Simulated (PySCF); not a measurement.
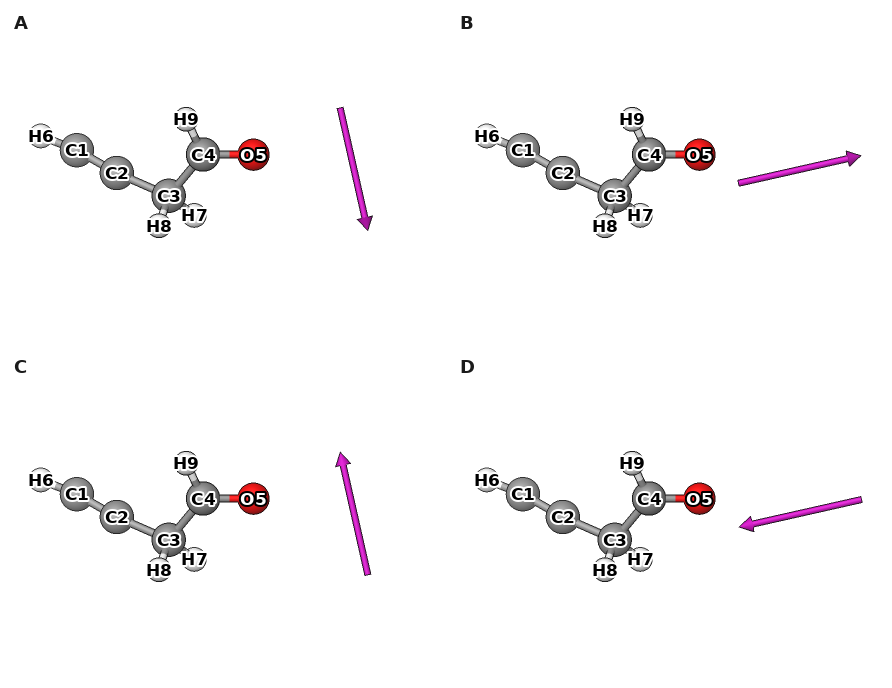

The same molecule four times, each with an arrow. Geometry: a frame of a GFN2-xTB molecular-dynamics simulation, not a minimum. Properties computed with PBE0/def2-SVPD, gas phase (PySCF 2.14.0).

> Which arrow points along the dipole moment, from the negative to the positive end?

D. The dipole moment is 2.62 D; it points from the side of O5 to the side of H6 (the outermost atoms at the two ends).

The TDDFT PBE0/def2-SVPD run behind this (9 atoms in its input) took 9.6 s (wall time) on one thread (processor not recorded).
